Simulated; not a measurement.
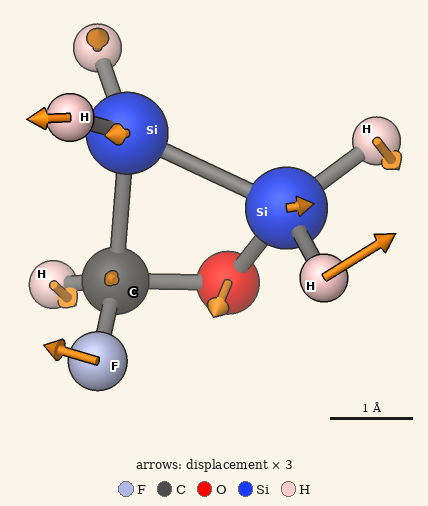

This is a relaxation of CH5FOSi2 (coarse preliminary run). The starting structure is drawn; orange arrows show the displacements, magnified 3 times. The two geometries are superimposed by the best rigid fit.

A ball-and-stick model, seen face on.

The start comes from a force field.

Theory: RKS PBE-D4/def2-SVP. Set-up: force threshold 0.03 eV/Å; at most 200 steps.

Q: Describe the change and its energy.

A: The energy falls by 64.5 kJ/mol in 7 accepted moves (8 points after the start). The largest force component goes from 2.1 to 0.015 eV/Å. The line search rejected the trial step at point 6 of the run, counted from 0. The largest move after the best rigid fit is that of an H atom, 0.35 Å. Largest moves by element: H 0.35 Å, F 0.26 Å, O 0.25 Å, Si 0.13 Å, C 0.08 Å. Near-neighbour distances that change, for instance: Si–Si 2.153 → 2.340 Å, C–O 1.495 → 1.411 Å, H–Si 1.465 → 1.505 Å, O–Si 1.703 → 1.736 Å. Bond angles that change, for instance: C–O–Si 95.1° → 105.7°, Si–C–H 110.6° → 120.8°, Si–Si–H 119.9° → 126.0°.

The run behind this (10 atoms in its input) needed 11 s (wall time) on 4 threads of Arm Neoverse V2. Command: `dft run in.yaml --threads 4 --pin off --events-out ev --progress --plain --max-ram 10444MiB`. The host was shared, so the time is rough. The program was a development build.
